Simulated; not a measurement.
Input file:

```
crystal:
  periodic: [false, false, false]
  atoms:
    - {symbol: C, position_ang: [-0.511967, -0.959531, 0.806556]}
    - {symbol: Ge, position_ang: [0.477395, 0.042375, -0.486385]}
    - {symbol: F, position_ang: [2.166934, -0.020434, -0.188090]}
    - {symbol: F, position_ang: [0.271229, -0.580651, -2.072829]}
    - {symbol: C, position_ang: [0.042905, 1.906886, -0.603510]}
    - {symbol: N, position_ang: [-0.263795, 3.015687, -0.624065]}
    - {symbol: H, position_ang: [-0.337231, -0.545341, 1.799537]}
    - {symbol: H, position_ang: [-1.575099, -0.907553, 0.571724]}
    - {symbol: H, position_ang: [-0.181871, -1.997838, 0.780061]}
basis:
  gaussian: {orbitals: def2-TZVPP}
hamiltonian: {xc: pbe0, dispersion: d4}
output: {orbitals: {seedname: orbitals}}
```

Command:

```sh
dft run in.yaml --threads 4 --pin off --events-out ev --progress --plain --max-ram 10444MiB
```

Geometry: PBE0-D4/def2-TZVP.

The calculation used RKS PBE0-D4/def2-TZVPP.

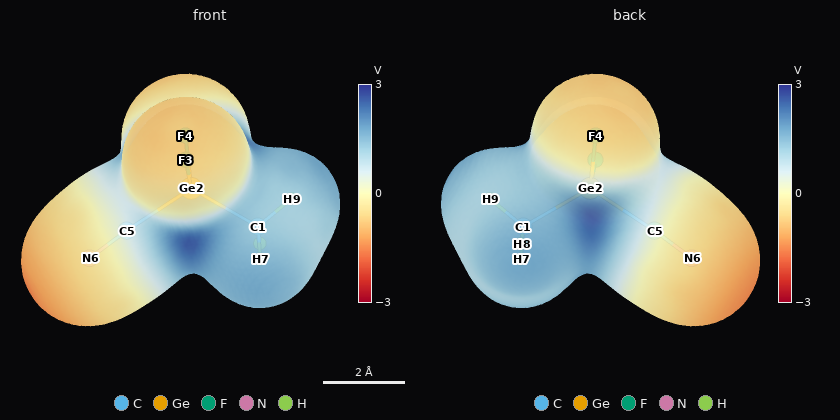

C2H3F2GeN. The electrostatic potential painted on the density surface at 0.002 e/bohr³, seen from the front and from behind; red is negative and blue positive.

Where is the surface potential most negative and most positive?

Answer. The most negative region (about −1.5 V, or −35 kcal/mol for a unit charge) lies over N6, the most positive (about +2.5 V, or +58 kcal/mol for a unit charge) over Ge2. N6 is a likely acceptor of a hydrogen bond.

The PBE0-D4/def2-TZVPP single point behind this (9 atoms in its input) took 3.4 s on 4 threads of Arm Neoverse V1. The host was shared, so the time is rough. The program was a development build.
